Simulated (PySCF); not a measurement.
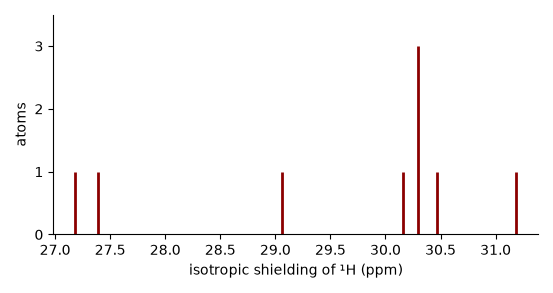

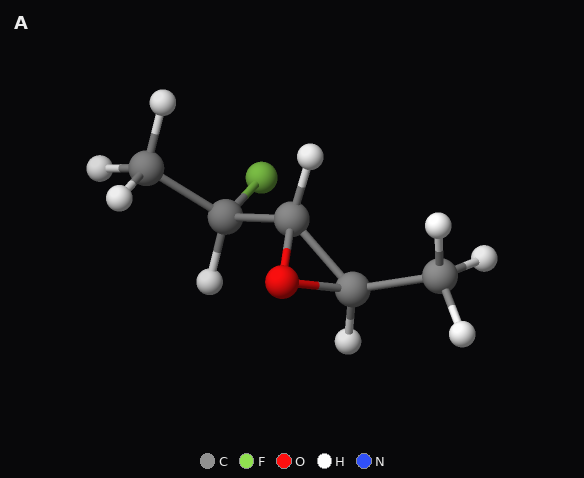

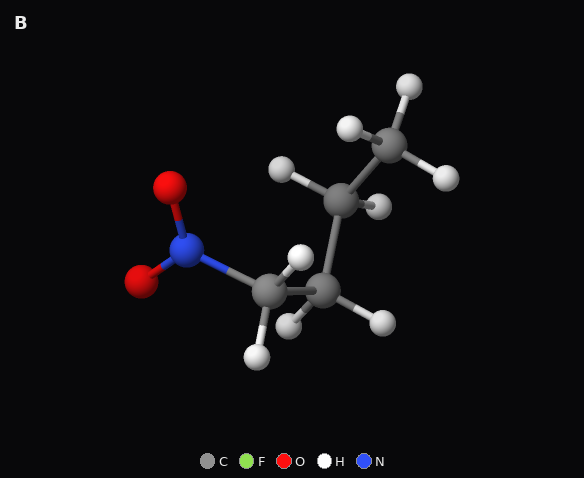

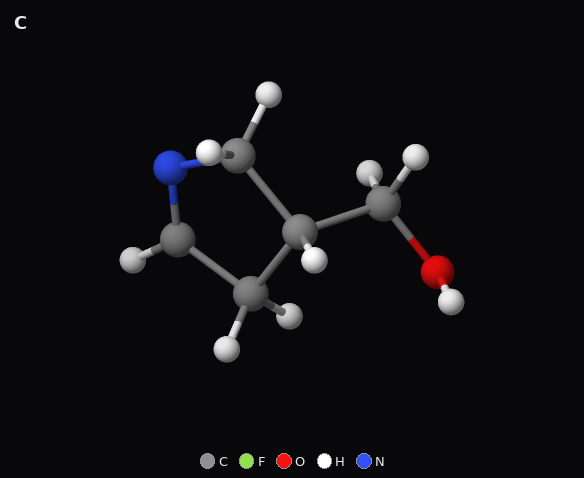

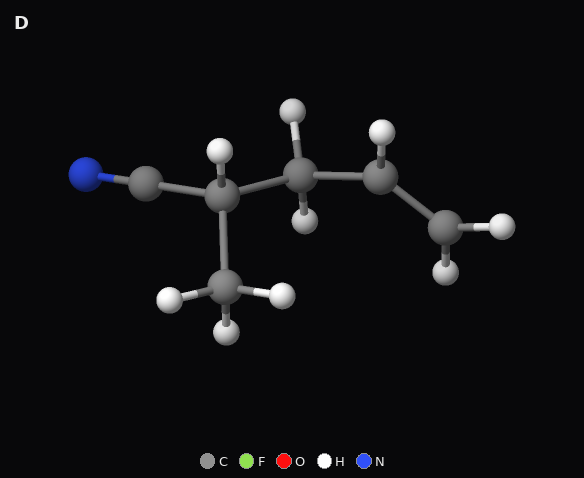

The sticks are computed shieldings of one of the molecules, for one fixed geometry (GFN2-xTB) without averaging over rotations. Low shielding means a high chemical shift. Method: GIAO PBE0/pcSseg-1 NMR shielding, non-relativistic, gas phase (PySCF 2.14.0).

Question: Which molecule gives this pattern?

Answer: B, `CCCC[N+](=O)[O-]`. Its 9 H atoms give lines at 27.18, 27.39, 29.06, 30.16, 30.29 (3 atoms), 30.47, 31.19 ppm.

Cost: 4 timed runs behind this (PBE0/pcSseg-1 NMR shielding; inputs of 16 atoms) took 20 to 29 s of wall time each, on one thread (processor not recorded).
